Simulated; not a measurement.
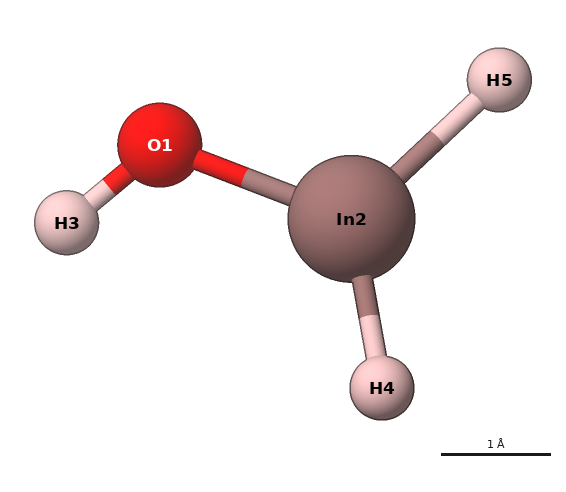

Figure made from data computed with an electronic-structure code.

Orthographic view with a scale bar. Geometry: atoms displaced at random (about 0.13 Å) from a stationary point of GFN2-xTB.

Reconstruct the coordinates (Å) as seen: x to the right, y up, z towards the viewer, origin at the mean of the atomic positions.

```xyz
5
H3InO
O   -1.22   0.61  -0.28
In   0.55  -0.07   0.17
H   -2.07  -0.11  -0.32
H    0.83  -1.63   0.62
H    1.91   1.21  -0.19
```

The CCSD(T)/def2-TZVPP run behind this (5 atoms in its input) needed 31 s on 4 threads (processor not recorded). The program was a development build.
